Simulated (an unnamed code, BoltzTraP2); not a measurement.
**Strain and the band edges of GeBr2 (invented, fluorite type)**

What does a small strain do to the gap and valleys of GeBr2 (invented, fluorite type)? The cell was relaxed beforehand at this level; its volume lies 27.2 % over that of the starting entry.

Method: DFT PBE, scalar-relativistic, plane waves, PAW, in the unnamed code.

### Step 1. Starting point

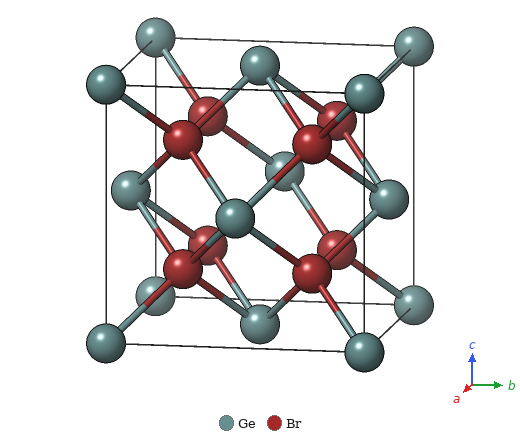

Start, viewed slightly off an axis; germanium teal, bromine red. This picture shows the conventional cell, with its axes. Some periodic images of atoms are drawn too.

Coordinates:

```cif
data_structure
_symmetry_space_group_name_H-M 'P 1'
_symmetry_Int_Tables_number 1
_cell_length_a 4.9498
_cell_length_b 4.9498
_cell_length_c 4.9498
_cell_angle_alpha 60.000
_cell_angle_beta 60.000
_cell_angle_gamma 60.000
_cell_volume 85.75
loop_
_atom_site_label
_atom_site_type_symbol
_atom_site_fract_x
_atom_site_fract_y
_atom_site_fract_z
_atom_site_occupancy
Ge1 Ge 0.00000 0.00000 0.00000 1
Br2 Br 0.25000 0.25000 0.25000 1
Br3 Br 0.75000 0.75000 0.75000 1
```

### Step 2. Tight relaxation

The runs that follow take small differences, which need a base closer to rest than an ordinary relaxation gives.

The input, input.yaml:

```yaml
crystal:
  lattice:
    - [0.0, 3.500006809, 3.500006809]
    - [3.500006809, 0.0, 3.500006809]
    - [3.500006809, 3.500006809, 0.0]
  atoms:
    - { symbol: Ge, position: [0.0, 0.0, 0.0] }
    - { symbol: Br, position: [0.25, 0.25, 0.25] }
    - { symbol: Br, position: [0.75, 0.75, 0.75] }
kpoints:
  mp_grid: { grid: [8, 8, 8] }
hamiltonian:
  xc: pbe
scf:
  occupations: { method: fixed }
output:
  forces: true
  stress: true
  eigenvalues: true
relax:
  adjacent_minimum: "off"
  f_tol: 0.001
  max_steps: 60
  cell: { stress_tol: 0.01 }
```

Started as:

```
dft run input.yaml --threads 2 --pin off --max-ram 5120MiB --backend cpu --events-out ev --progress --plain --runs-dir out
```

Numbers of over 12 decimals in the logs are rounded to 6 here.

The program printed:

```text
Engine: dft, aarch64-unknown-linux-gnu
Pseudopotentials: kind: paw
Pseudopotential: Ge, paw, valence charge 14, recommended cutoff 420 eV (normal), Ge.paw
Pseudopotential: Br, paw, valence charge 7, recommended cutoff 420 eV (normal), Br.paw
Functional definition: PBE
  parameter kappa = 0.804
  parameter beta = 0.066725
  exchange = pbe_x(kappa = kappa, mu = beta*pi^2/3)
[...]
F+E_penalty+E_count = -9862.47244320 eV   max|allowed force component| = 3.084e-17 eV/Å   (the final SCF, on the basis selected at the relaxed cell)
  cell:  # Å, volume = 85.7505 Å³
    - [0.0, 3.500006809, 3.500006809]
    - [3.500006809, 0.0, 3.500006809]
    - [3.500006809, 3.500006809, 0.0]
  atoms:
    - { symbol: Ge, position: [0.0, 0.0, 0.0] }
    - { symbol: Br, position: [0.25, 0.25, 0.25] }
    - { symbol: Br, position: [0.750000, 0.750000, 0.750000] }
[key lines of the parts left out:]
SCF converged after 7 iterations
Free energy (F): -9862.472443 eV
Fermi energy:    3.911033 eV
P = ⅓ Tr σ = -0.0035 GPa (-0.035 kbar)
```

The job ended after 4.7 s (2 threads of Arm Neoverse V1, shared host; peak memory 0.37 GiB; 8.3 s of CPU time).

Little changed from the start: no atom moved by 0.005 Å and no cell edge by 0.1 %.

This step gave:

- free energy: -9862.4724 eV
- pressure: -0.003545 GPa
- energy per atom: -3287.4908 eV
- volume per atom: 28.58 Å³
- VBM k: 0, -0.5, -0.5
- CBM k: 0, 0.25, 0.25
- gap on the ground-state mesh: 1.787 eV
- direct gap on the ground-state mesh: 2.007 eV

### Step 3. Effective masses

The curvature is taken from levels at small steps around each extremum, in 13 directions and at two step lengths.

input.yaml, the sections that differ from step 2:

```yaml
scf:
  occupations: { method: gaussian, width: 0.01 }
  n_extra_bands: 9
output:
  eigenvalues: true
  eigenstates:
    kpoints:
      - [0.0, 0.259130882, 0.259130882]
      - [0.0, 0.263587229, 0.263587229]
      - [0.004456347, 0.259130882, 0.263587229]
      - [0.004456347, 0.263587229, 0.259130882]
      - [0.003151113, 0.262281995, 0.265433108]
      - [-0.003151113, 0.262281995, 0.259130882]
      - [0.003151113, 0.265433108, 0.262281995]
      - [-0.003151113, 0.259130882, 0.262281995]
      [... 151 more points cut here ...]
checkpoint:
  read: start.run
  write: ck
  compress: false
  write_wavefunctions: false
  write_every: 100000
# crystal, kpoints, hamiltonian: as in step 2
# relax: removed
```

The program printed:

```text
Warning: checkpoint.read: basis.xc_grid differs: saved 2, current 1 (points along each axis for each point of the dense box; where the key is left out runs that use forces, runs that use the stress, dielectric runs by a finite field, finite-displacement phonons, runs of phonons.displacement_patterns under a GGA or a meta-GGA, phonons by method: dfpt, dielectric runs by the response, runs on support functions, runs on [...]
[...]
--- Band table (eV; the first three rows and the last of 29) ---
  k-point 0: bands = [... 10 lower, 1.3697, 2.5546, 2.5546, 2.5546, 6.1096, 6.1096, 6.1096, 11.0211, ... 5 higher]
  k-point 1: bands = [... 10 lower, 1.3482, 2.4869, 2.4869, 2.9461, 6.1651, 6.2534, 6.2534, 11.4593, ... 5 higher]
  k-point 2: bands = [... 10 lower, 1.3112, 2.3118, 2.3118, 3.4218, 6.6084, 6.6470, 6.6470, 12.1023, ... 5 higher]
  k-point 28: bands = [... 10 lower, 1.4386, 2.6856, 3.6650, 3.7612, 7.4255, 7.4255, 7.5162, 11.3551, ... 5 higher]
[key lines of the parts left out:]
SCF converged after 3 iterations
Free energy (F): -9862.472546 eV
Fermi energy:    4.804551 eV
```

Run time: 7 s. Hardware: 2 threads; peak memory 0.4 GiB; 14 s of CPU time.

This step gave:

| Item | Value |
| --- | --- |
| free energy | -9862.4725 eV |
| gap | 1.786 eV |
| least direct gap at the extrema | 2.007 eV |

Principal masses from central differences at 0.008 and 0.03 1/Å; none where several bands meet, where no mass tensor could be fitted or where the gap at the point is too small for a parabola. Band extrema:

```tsv
band	point	k1	k2	k3	valleys in the zone	degeneracy	E - E_VBM (eV)	direct gap there (eV)	m1 (m_e)	m2 (m_e)	m3 (m_e)	DOS mass of one valley (m_e)	conductivity mass (m_e)	non-parabolicity (1/eV)
conduction	Γ-X 0.52	0	0.2591	0.2591	6	1	1.786	2.562	0.282	0.282	1.13	0.449	0.376	-
valence	X	0	-0.5	-0.5	3	1	0	2.007	0.354	3.21	3.21	1.54	0.87	-
valence	L	0	0	-0.5	4	1	-0.3008	3.744	0.788	0.788	6.3	1.58	1.11	-
```

The refined gap is 1.786 eV, within a few meV of the value on the ground-state mesh.

### Step 4. Strained cell: uniform, +0.5 %

Uniform scaling of the cell gives the volume potentials and the stiffness against it.

The cell differs from the one that the last finished run ended in (a 4.950 → 4.975 Å, b 4.950 → 4.975 Å, c 4.950 → 4.975 Å).

The input, input.yaml:

```yaml
crystal:
  lattice:
    - [0.0, 3.517506843, 3.517506843]
    - [3.517506843, 0.0, 3.517506843]
    - [3.517506843, 3.517506843, 0.0]
  atoms:
    - { symbol: Ge, position: [0.0, 0.0, 0.0] }
    - { symbol: Br, position: [0.25, 0.25, 0.25] }
    - { symbol: Br, position: [0.75, 0.75, 0.75] }
kpoints:
  mp_grid: { grid: [6, 6, 6] }
hamiltonian:
  xc: pbe
scf:
  occupations: { method: gaussian, width: 0.01 }
  n_extra_bands: 6
output:
  forces: true
  stress: true
  eigenvalues: true
  eigenstates:
    kpoints:
      - [0.0, 0.259130882, 0.259130882]
      - [0.259130882, 0.0, 0.259130882]
      - [0.259130882, 0.259130882, 0.0]
      - [0.0, 0.5, 0.5]
      - [0.5, 0.0, 0.5]
      - [0.5, 0.5, 0.0]
  write_potential: true
  volumetric_format: npy
```

The program printed:

```text
[...]
Crystal: 3 atoms, lattice volume = 87.043 Å³
Basis set: ecut = 420 eV, 1687 PW (Γ), exchange–correlation on 72×72×72 points (8 copies of the dense FFT grid, shifted against one another)
Bands: 20, of which v1, the nominal top of the filled ones, is band 14 counted from 1 (13 counted from 0)
Symmetry: 48 space group operations
[...]
k-points: 16 of 216
[...]
k-point 0: bands = [... 10 lower, 1.2624, 2.4194, 2.4194, 2.4194, 5.9441, 5.9441, 5.9441, 10.8300, ... 2 higher]
  k-point 1: bands = [... 10 lower, 1.2285, 2.3057, 2.3057, 2.9801, 6.0771, 6.1903, 6.1903, 11.5030, ... 2 higher]
  k-point 2: bands = [... 10 lower, 1.1923, 2.0543, 2.0543, 3.3769, 6.7838, 6.7838, 6.9449, 11.8727, ... 2 higher]
  k-point 15: bands = [... 10 lower, 2.1455, 2.4052, 3.4504, 3.6525, 6.6679, 7.4752, 7.6077, 11.0270, ... 2 higher]
[key lines of the parts left out:]
SCF converged after 7 iterations
Free energy (F): -9862.470065 eV
Fermi energy:    4.655788 eV
P = ⅓ Tr σ = -0.5411 GPa (-5.411 kbar)
```

Elapsed: 2.1 s, on 2 threads; peak memory 0.33 GiB; 3.2 s of CPU time.

From the run's Fermi level; bands 1 to 14 are filled. Levels at the listed points:

```tsv
k1	k2	k3	band 12 (eV)	band 13 (eV)	band 14 (eV)	band 15 (eV)	band 16 (eV)	band 17 (eV)
0	0.2591	0.2591	-2.25	-1.669	-1.669	0.873	2.416	2.416
0.2591	0	0.2591	-2.25	-1.669	-1.669	0.873	2.416	2.416
0.2591	0.2591	0	-2.25	-1.669	-1.669	0.873	2.416	2.416
0	0.5	0.5	-1.284	-1.284	-0.9137	1.069	3.28	3.28
0.5	0	0.5	-1.284	-1.284	-0.9137	1.069	3.28	3.28
0.5	0.5	0	-1.284	-1.284	-0.9137	1.069	3.28	3.28
```

The pressure is -0.54 GPa.

The run ends at a pressure of -0.54 GPa.

### Step 5. Strained cell: uniform, -0.5 %

The same strain reversed: the difference of the two runs gives the linear term.

The cell differs from the one that the last finished run ended in (a 4.975 → 4.925 Å, b 4.975 → 4.925 Å, c 4.975 → 4.925 Å).

Changes to input.yaml since step 4:

```diff
@@ -2,5 +2,5 @@
   lattice:
-    - [0.0, 3.517506843, 3.517506843]
-    - [3.517506843, 0.0, 3.517506843]
-    - [3.517506843, 3.517506843, 0.0]
+    - [0.0, 3.482506775, 3.482506775]
+    - [3.482506775, 0.0, 3.482506775]
+    - [3.482506775, 3.482506775, 0.0]
   atoms:
```

The program printed:

```text
[...]
Crystal: 3 atoms, lattice volume = 84.471 Å³
Basis set: ecut = 420 eV, 1639 PW (Γ), exchange–correlation on 72×72×72 points (8 copies of the dense FFT grid, shifted against one another)
Bands: 20, of which v1, the nominal top of the filled ones, is band 14 counted from 1 (13 counted from 0)
Symmetry: 48 space group operations
[...]
k-points: 16 of 216
[...]
k-point 0: bands = [... 10 lower, 1.4796, 2.6927, 2.6927, 2.6927, 6.2772, 6.2772, 6.2772, 11.2153, ... 2 higher]
  k-point 1: bands = [... 10 lower, 1.4444, 2.5718, 2.5718, 3.2965, 6.4267, 6.5349, 6.5349, 11.8011, ... 2 higher]
  k-point 2: bands = [... 10 lower, 1.4076, 2.3042, 2.3042, 3.7356, 7.1645, 7.1645, 7.3680, 12.2237, ... 2 higher]
  k-point 15: bands = [... 10 lower, 2.4106, 2.7370, 3.7757, 3.9892, 7.0930, 7.8659, 8.0544, 11.3961, ... 2 higher]
[key lines of the parts left out:]
SCF converged after 7 iterations
Free energy (F): -9862.470040 eV
Fermi energy:    5.006326 eV
P = ⅓ Tr σ = 0.5748 GPa (5.748 kbar)
```

Wall time 1.6 s (2 threads); peak memory 0.33 GiB; 3 s of CPU time.

From the run's Fermi level; bands 1 to 14 are filled. Levels at the listed points:

```tsv
k1	k2	k3	band 12 (eV)	band 13 (eV)	band 14 (eV)	band 15 (eV)	band 16 (eV)	band 17 (eV)
0	0.2591	0.2591	-2.329	-1.719	-1.719	0.8616	2.464	2.464
0.2591	0	0.2591	-2.329	-1.719	-1.719	0.8616	2.464	2.464
0.2591	0.2591	0	-2.329	-1.719	-1.719	0.8616	2.464	2.464
0	0.5	0.5	-1.314	-1.314	-0.9221	1.11	3.382	3.382
0.5	0	0.5	-1.314	-1.314	-0.9221	1.11	3.382	3.382
0.5	0.5	0	-1.314	-1.314	-0.9221	1.11	3.382	3.382
```

The pressure is 0.57 GPa.

The run ends at a pressure of 0.57 GPa.

### Step 6. Strained cell: along z, +0.5 %

A stretch along z lowers the symmetry: it can split degenerate edges and shift valleys on the z axis against those on x and y.

The cell differs from the one that the last finished run ended in (a 4.925 → 4.962 Å, b 4.925 → 4.962 Å, c 4.925 → 4.950 Å).

Changes to input.yaml since step 5:

```diff
@@ -2,5 +2,5 @@
   lattice:
-    - [0.0, 3.482506775, 3.482506775]
-    - [3.482506775, 0.0, 3.482506775]
-    - [3.482506775, 3.482506775, 0.0]
+    - [0.0, 3.500006809, 3.517506843]
+    - [3.500006809, 0.0, 3.517506843]
+    - [3.500006809, 3.500006809, 0.0]
   atoms:
```

The program printed:

```text
[...]
Crystal: 3 atoms, lattice volume = 86.179 Å³
Basis set: ecut = 420 eV, 1687 PW (Γ), exchange–correlation on 72×72×72 points (8 copies of the dense FFT grid, shifted against one another)
Bands: 20, of which v1, the nominal top of the filled ones, is band 14 counted from 1 (13 counted from 0)
Symmetry: 16 space group operations
[...]
k-points: 30 of 216
[...]
k-point 0: bands = [... 10 lower, 1.3514, 2.4724, 2.5281, 2.5281, 6.0505, 6.0505, 6.0619, 10.9553, ... 2 higher]
  k-point 1: bands = [... 10 lower, 1.3053, 2.3776, 2.4087, 3.0847, 6.1923, 6.2984, 6.3106, 11.5746, ... 2 higher]
  k-point 2: bands = [... 10 lower, 1.2662, 2.1290, 2.1445, 3.4947, 6.8998, 6.9194, 7.0844, 11.9879, ... 2 higher]
  k-point 29: bands = [... 10 lower, 2.1833, 3.4859, 3.4859, 3.8307, 5.8623, 8.0732, 8.0732, 10.7210, ... 2 higher]
[key lines of the parts left out:]
SCF converged after 7 iterations
Free energy (F): -9862.471722 eV
Fermi energy:    4.774706 eV
P = ⅓ Tr σ = -0.1857 GPa (-1.857 kbar)
```

The job ended after 2.3 s (2 threads; peak memory 0.36 GiB).

From the run's Fermi level; bands 1 to 14 are filled. Levels at the listed points:

```tsv
k1	k2	k3	band 12 (eV)	band 13 (eV)	band 14 (eV)	band 15 (eV)	band 16 (eV)	band 17 (eV)
0	0.2591	0.2591	-2.279	-1.722	-1.668	0.8605	2.436	2.436
0.2591	0	0.2591	-2.279	-1.722	-1.668	0.8605	2.436	2.436
0.2591	0.2591	0	-2.28	-1.675	-1.675	0.877	2.415	2.415
0	0.5	0.5	-1.327	-1.277	-0.9079	1.074	3.302	3.329
0.5	0	0.5	-1.327	-1.277	-0.9079	1.074	3.302	3.329
0.5	0.5	0	-1.289	-1.289	-0.944	1.088	3.299	3.299
```

At this level the gap is 1.82 eV on the k-mesh of the self-consistent run, which can miss the band edges.

### Step 7. Strained cell: along z, -0.5 %

The opposite sign, so that central differences cancel the even orders.

The cell differs from the one that the last finished run ended in (a 4.962 → 4.937 Å, b 4.962 → 4.937 Å, γ 59.8 → 60.2°).

Changes to input.yaml since step 6:

```diff
@@ -2,4 +2,4 @@
   lattice:
-    - [0.0, 3.500006809, 3.517506843]
-    - [3.500006809, 0.0, 3.517506843]
+    - [0.0, 3.500006809, 3.482506775]
+    - [3.500006809, 0.0, 3.482506775]
     - [3.500006809, 3.500006809, 0.0]
```

The program printed:

```text
[...]
Crystal: 3 atoms, lattice volume = 85.322 Å³
Basis set: ecut = 420 eV, 1679 PW (Γ), exchange–correlation on 72×72×72 points (8 copies of the dense FFT grid, shifted against one another)
Bands: 20, of which v1, the nominal top of the filled ones, is band 14 counted from 1 (13 counted from 0)
Symmetry: 16 space group operations
[...]
k-points: 30 of 216
[...]
k-point 0: bands = [... 10 lower, 1.4153, 2.5817, 2.5817, 2.6385, 6.1579, 6.1690, 6.1690, 11.0837, ... 2 higher]
  k-point 1: bands = [... 10 lower, 1.3768, 2.4666, 2.4970, 3.1902, 6.3088, 6.4136, 6.4251, 11.6773, ... 2 higher]
  k-point 2: bands = [... 10 lower, 1.3380, 2.2121, 2.2280, 3.6142, 7.0264, 7.0466, 7.2254, 12.1050, ... 2 higher]
  k-point 29: bands = [... 10 lower, 2.2405, 3.5751, 3.5751, 3.9935, 5.9744, 8.2477, 8.2477, 10.8466, ... 2 higher]
[key lines of the parts left out:]
SCF converged after 7 iterations
Free energy (F): -9862.471725 eV
Fermi energy:    4.895293 eV
P = ⅓ Tr σ = 0.1863 GPa (1.863 kbar)
```

Elapsed: 2.6 s, on 2 threads; peak memory 0.36 GiB.

From the run's Fermi level; bands 1 to 14 are filled. Levels at the listed points:

```tsv
k1	k2	k3	band 12 (eV)	band 13 (eV)	band 14 (eV)	band 15 (eV)	band 16 (eV)	band 17 (eV)
0	0.2591	0.2591	-2.31	-1.73	-1.674	0.864	2.434	2.434
0.2591	0	0.2591	-2.31	-1.73	-1.674	0.864	2.434	2.434
0.2591	0.2591	0	-2.309	-1.723	-1.723	0.8474	2.456	2.456
0	0.5	0.5	-1.333	-1.281	-0.9388	1.093	3.321	3.349
0.5	0	0.5	-1.333	-1.281	-0.9388	1.093	3.321	3.349
0.5	0.5	0	-1.32	-1.32	-0.9018	1.079	3.352	3.352
```

The run ends at a pressure of 0.19 GPa.

[end of part 1 of 2]

[Launcher and loader lines and one remark on files are left out of these logs.]

[Logs are printed without paths, hosts, clocks, repeated set-up lines and the standing remarks that a program may print on its own settings, such as how far it seeks lower states.]

[Hosts, paths, dates, database ids (printed as entryN), source tags and the programs' standing remarks are cut or masked in the printed files.]
